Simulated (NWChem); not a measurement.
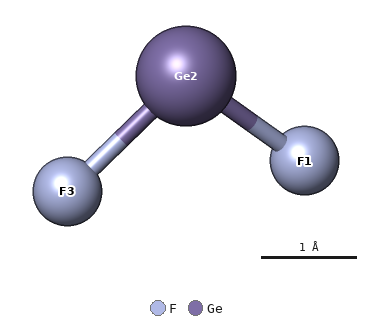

Figure 1. The structure as given in the input (ball-and-stick view, seen at a tilt; atoms are numbered from 1 in the order of the input). Sticks mark near contacts. Bond lengths as drawn: F–Ge 1.74 Å.

# Polarizability calculation, with input and output: GeF$_{2}$

System: GeF$_{2}$, SMILES [F][Ge][F].
Method: BP86/def2-SV(P), RKS (NWChem 7.3.0).

The geometry comes from this level: PBE0-D4/def2-TZVP.

### Input file
```
start mol
title "F2Ge polarizability"
memory total 2200 mb
geometry noautosym nocenter noautoz
 F     -0.675900    -1.101800    -0.497500
 Ge     0.637500    -0.295200     0.320200
 F      0.027600     1.332100     0.164100
end
basis spherical bse
 * library "def2-SV(P)"
end
dft
 xc becke88 perdew86
 mult 1
 grid fine
 convergence energy 1e-08
 maxiter 100
 mulliken
 print low
end
property
 response 1 0
end
task dft property
```

Run as:
```bash
nwchem mol.nw > mol.out
```

### Output
```
Northwest Computational Chemistry Package (NWChem) 7.3.0
             --------------------------------------------------------

           Job information
           ---------------

    nwchem branch   = 7.3.0
    use scalapack   = T
    input           = mol.nw
    prefix          = mol.
    data base       = ./mol.db
    status          = startup
    nproc           =        1

           Memory information
           ------------------

    heap     =     72089596 doubles =      550.0 Mbytes
    stack    =     72089601 doubles =      550.0 Mbytes
    global   =    144179200 doubles =     1100.0 Mbytes (distinct from heap & stack)
    total    =    288358397 doubles =     2200.0 Mbytes
    verify   = yes
    hardfail = no

           Directory information
           ---------------------

  0 permanent = .
  0 scratch   = .

                                NWChem Input Module
                                -------------------

                                F2Ge polarizability
                                -------------------

 Scaling coordinates for geometry "geometry" by  1.889725989
 (inverse scale =  0.529177249)

                             Geometry "geometry" -> ""
                             -------------------------

 Output coordinates in angstroms (scale by  1.889725989 to convert to a.u.)

  No.       Tag          Charge          X              Y              Z
 ---- ---------------- ---------- -------------- -------------- --------------
    1 F                    9.0000    -0.67590000    -1.10180000    -0.49750000
    2 Ge                  32.0000     0.63750000    -0.29520000     0.32020000
    3 F                    9.0000     0.02760000     1.33210000     0.16410000

      Atomic Mass
      -----------

      F                 18.998400
      Ge                73.921900

 Effective nuclear repulsion energy (a.u.)     191.0627314426

            Nuclear Dipole moment (a.u.)
            ----------------------------
        X                 Y               Z
 ---------------- ---------------- ----------------
    27.5244259415   -13.9342725220    13.6925765681

            XYZ format geometry
            -------------------
     3
 geometry
 F                    -0.67590000    -1.10180000    -0.49750000
 Ge                    0.63750000    -0.29520000     0.32020000
 F                     0.02760000     1.33210000     0.16410000

 ==============================================================================
                                internuclear distances
 ------------------------------------------------------------------------------
       center one      |      center two      | atomic units |  angstroms
 ------------------------------------------------------------------------------
    2 Ge               |   1 F                |     3.29716  |     1.74478
    3 F                |   2 Ge               |     3.29726  |     1.74484
 ------------------------------------------------------------------------------
                         number of included internuclear distances:          2
 ==============================================================================

 ==============================================================================
                                 internuclear angles
 ------------------------------------------------------------------------------
        center 1       |       center 2       |       center 3       |  degrees
 ------------------------------------------------------------------------------
    1 F                |   2 Ge               |   3 F                |    97.24
 ------------------------------------------------------------------------------
                            number of included internuclear angles:          1
 ==============================================================================

 Summary of "ao basis" -> "" (spherical)
 ------------------------------------------------------------------------------
       Tag                 Description            Shells   Functions and Types
 ---------------- ------------------------------  ------  ---------------------
 *                         def2-SV(P)                 on all atoms

  perdew86 is a nonlocal functional; adding perdew81 local functional.
                              NWChem Property Module
                              ----------------------

                                F2Ge polarizability

                                 NWChem DFT Module
                                 -----------------

                                F2Ge polarizability

  bas_tag_lib: failed to locate basis f_def2-sv(p) in file [file]
 ------------------------------------------------------------------------
 bas_tag_lib: no such basis available                   0
 ------------------------------------------------------------------------
 ------------------------------------------------------------------------
  current input line :
    24: task dft property
 ------------------------------------------------------------------------
 ------------------------------------------------------------------------
 There is an error in the input file
 ------------------------------------------------------------------------

0:bas_tag_lib: no such basis available:Received an Error in Communication
  Errorcode: -1
```

### What the run reported

```json
{"quantity": "outcome", "value": "refused by the program"}
{"quantity": "hardware", "value": "1 thread of Intel Xeon (Granite Rapids), 64 GiB of memory available, shared host"}
```

The program refused the input: “bas_tag_lib: no such basis available”

Run time: the NWChem run behind this (3 atoms in its input) lasted 0.62 s of wall time on one thread of Intel Xeon 6975P-C (Granite Rapids). The machine was shared with other jobs.
